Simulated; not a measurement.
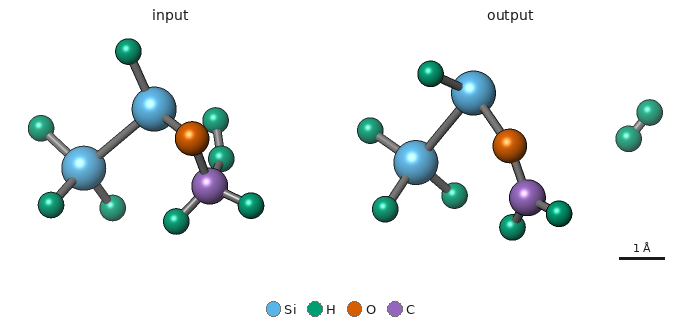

The structure of CH8OSi2 (coarse preliminary run) before (left) and after (right) a saddle-point search, at one scale.

The picture is a ball-and-stick view, seen at a tilt.

The reaction that was planned forms H2–H5, Si1–C4 and breaks Si1–H2, C4–H5 (atoms numbered from 1 in input order).

Computed with an electronic-structure code, RKS PBE0-D4/def2-SVP.

Input
```yaml
crystal:
  periodic: [false, false, false]
  atoms:
    - {symbol: Si, position_ang: [0.551799, 0.553220, 0.852352]}
    - {symbol: H, position_ang: [0.829076, 1.549231, -0.705348]}
    - {symbol: O, position_ang: [1.674516, -0.553766, 0.424939]}
    - {symbol: C, position_ang: [1.199248, -0.665591, -0.858990]}
    - {symbol: H, position_ang: [0.908348, 0.665015, -1.148229]}
    - {symbol: H, position_ang: [0.806044, 0.967571, 2.273756]}
    - {symbol: Si, position_ang: [-1.699831, 0.034776, 0.471239]}
    - {symbol: H, position_ang: [0.309989, -1.314069, -0.964423]}
    - {symbol: H, position_ang: [1.979751, -1.022352, -1.550674]}
    - {symbol: H, position_ang: [-2.531478, 0.913563, 1.348334]}
    - {symbol: H, position_ang: [-1.966976, -1.397224, 0.815603]}
    - {symbol: H, position_ang: [-2.060585, 0.269528, -0.958659]}
basis:
  gaussian: {orbitals: def2-SVP}
hamiltonian: {xc: pbe0, dispersion: d4}
saddle:
  f_tol: 0.04
  max_steps: 70
  order_check: false
  mode_guess:
    - [0.1462, -1.0871, 0.0548]
    - [0.2282, -0.3585, -1.2796]
    - [0.0000, 0.0000, 0.0000]
    - [-0.0856, -0.4012, 0.9861]
    - [-0.2888, 1.8469, 0.2387]
    - [0.0000, 0.0000, 0.0000]
    - [0.0000, 0.0000, 0.0000]
    - [0.0000, 0.0000, 0.0000]
    - [0.0000, 0.0000, 0.0000]
    - [0.0000, 0.0000, 0.0000]
    - [0.0000, 0.0000, 0.0000]
    - [0.0000, 0.0000, 0.0000]
```

Summarise the run.

Answer. The relaxation stopped without meeting its thresholds, so the last structure isn't shown to be converged. The largest move after the best rigid fit is that of H5, 3.38 Å. Largest moves by element: H 3.38 Å, C 1.18 Å, Si 0.73 Å, O 0.63 Å. Some distances before and after: C4–H5 1.392 → 5.866 Å, Si1–H2 1.870 → 5.720 Å, Si1–H5 2.035 → 5.544 Å, Si1–C4 2.198 → 2.869 Å. Bond angles that change, for instance: Si1–O3–C4 93.6° → 136.0°, O3–Si1–Si7 117.9° → 97.7°, O3–Si1–H6 108.6° → 91.8°. Among other motions, torsion angles change about Si1–O3 by about 35°. The search stopped after 70 steps with a largest force component of 0.14 eV/Å and a curvature of 0.03 eV/Å² along the mode that it followed.

The run behind this (12 atoms in its input) lasted 6 min of wall time on 4 threads (processor not recorded). The program was a development build.
